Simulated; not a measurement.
**CH₄AlCl···SiH₄: density, localisation and related maps**

Input file:

```
crystal:
  periodic: [false, false, false]
  atoms:
    - {symbol: Al, position_ang: [-1.199933, 0.381800, 0.515239]}
    - {symbol: Si, position_ang: [1.824470, -0.671676, 0.694965]}
    - {symbol: C, position_ang: [-1.331087, 0.394617, -1.424389]}
    - {symbol: Cl, position_ang: [-0.208678, 2.022505, 1.441460]}
    - {symbol: H, position_ang: [0.338779, -0.947123, 0.671937]}
    - {symbol: H, position_ang: [-2.064498, -0.526921, 1.478008]}
    - {symbol: H, position_ang: [2.122467, 0.381868, -0.296911]}
    - {symbol: H, position_ang: [2.188259, -0.286765, 2.073450]}
    - {symbol: H, position_ang: [2.443578, -1.962180, 0.305785]}
    - {symbol: H, position_ang: [-2.192266, 0.994158, -1.738761]}
    - {symbol: H, position_ang: [-0.445767, 0.831670, -1.893038]}
    - {symbol: H, position_ang: [-1.475325, -0.611953, -1.827746]}
basis:
  gaussian: {orbitals: def2-TZVPP}
hamiltonian: {xc: pbe0, dispersion: d4}
output: {orbitals: {seedname: orbitals}}
```

Launched as:

```sh
dft run in.yaml --threads 4 --pin off --events-out ev --progress --plain --max-ram 9574MiB
```

The product side of a reaction path; geometry: PBE0-D4/def2-TZVP.

Level of theory: RKS PBE0-D4/def2-TZVPP.

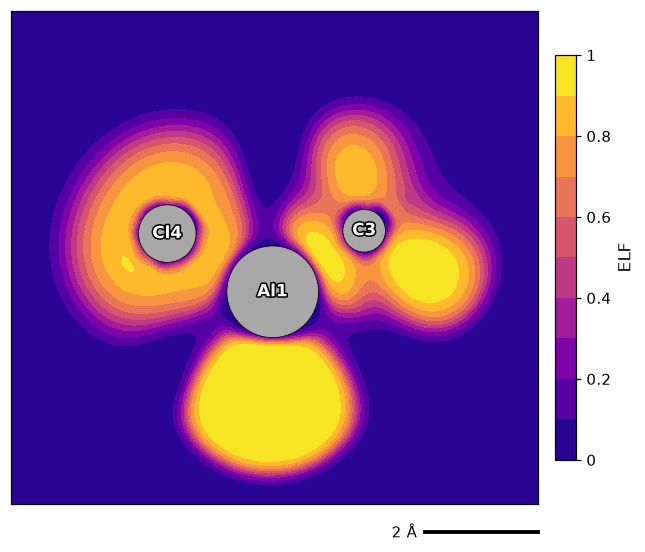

Figure 1. Electron localisation function on the plane of atoms C3, Al1 and Cl4. Grey discs cover the atomic cores.

Question: Read the bonding off the picture.

Answer: The plane passes through Al, C and Cl nuclei.
C–Al (1.94 Å): the ELF peaks at about 0.95 between the atoms: a shared but strongly polarised pair.
Al–Cl (2.13 Å): the ELF peaks at about 0.85 in the valence shell of Cl, 0.9 Å from its nucleus, and is about 0.80 at the midpoint.
The ELF also peaks beside Cl4, away from the bonds: lone-pair regions.

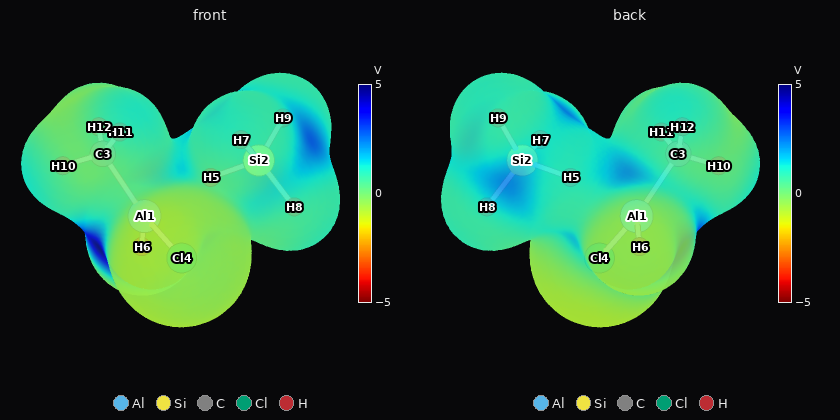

Figure 2. The electrostatic potential painted on the density surface at 0.004 e/bohr³, seen from the front and from behind; the colour scale runs from red (negative) to blue (positive).

Question: Where is the surface potential most negative and most positive?

Answer: The most negative region (about −0.8 V) lies over Cl4, the most positive (about +3.9 V) over Al1.

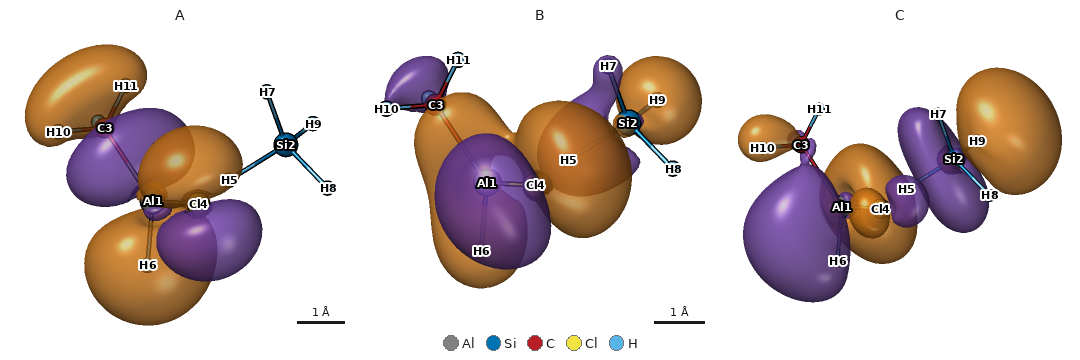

Figure 3. Three frontier orbitals at ±0.06 Å⁻³ᐟ² (orange and purple are the two phases), in no order.

Question: Which picture is the HOMO−1, the HOMO and the LUMO?

Answer: B is the HOMO−1 (−8.86 eV). It lies mainly on Cl4 (about 70 %) and Al1 (about 10 %); largely a lone pair of Cl4. A is the HOMO (−7.94 eV). By Hirshfeld shares it lies mainly on C3 (about 30 %), Cl4 (about 20 %), H6 (about 20 %) and Al1 (about 20 %). C is the LUMO (−0.78 eV). By Hirshfeld shares it lies mainly on Al1 (about 35 %), Si2 (about 30 %) and H5 (about 10 %).

Question: What is the HOMO–LUMO gap?

Answer: 7.16 eV between the orbital energies.

Cost: the PBE0-D4/def2-TZVPP run behind this (12 atoms in its input) took 3.6 s of wall time on 4 threads of Arm Neoverse V2. The host was shared, so the time is rough. The program was a development build.
